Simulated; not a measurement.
# How bonds meet in amorphous 63Al₂O₃–37Ga₂O₃ (mol %)

Amorphous 63Al₂O₃–37Ga₂O₃ (mol %) at 4.16 g/cm³. The cell comes from a melt at 5000 K, run with the pair potential of Pedone and co-workers (2006) and cooled to 300 K at 50 K/ps; then Ga took the place of Fe. After that cell and atoms were relaxed with PBE, which took the density from 4.44 to 4.16 g/cm³.

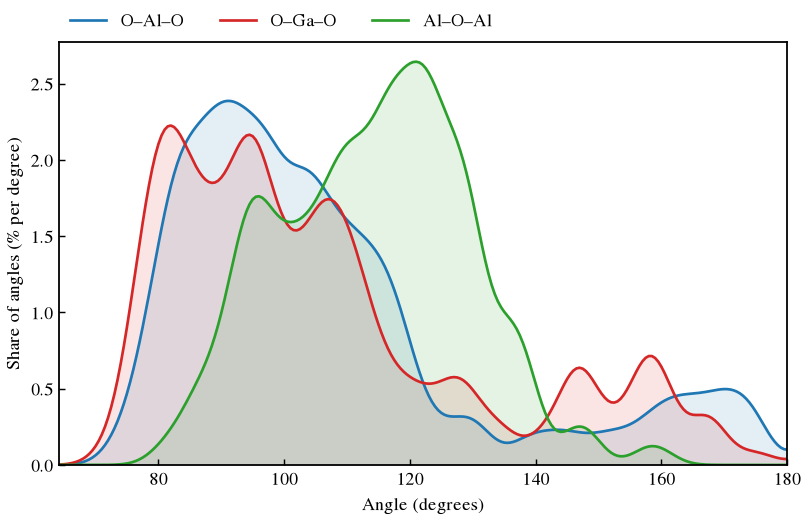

The O–Al–O angles average 106.9° with a standard deviation of 24.9°; 16 of the 34 Al atoms have four neighbours, 11 five and 7 six, counted to 2.4 Å. The O–Ga–O angles average 106.5° with a standard deviation of 25.2°; 13 of the 20 Ga atoms have five neighbours, 6 four and 1 six, counted to 2.3 Å. The Al–O–Al angles average 114.3° with a standard deviation of 15.0°. The curves are smoothed by 3°.

Unless a measurement is named, the values are calculated.

The run (cell relaxation, PBE, Al34Ga20O81, 135 atoms, k-mesh 1×1×1, cutoff 420 eV) took 6.1 min on 4 threads of Arm Neoverse V1, shared host.
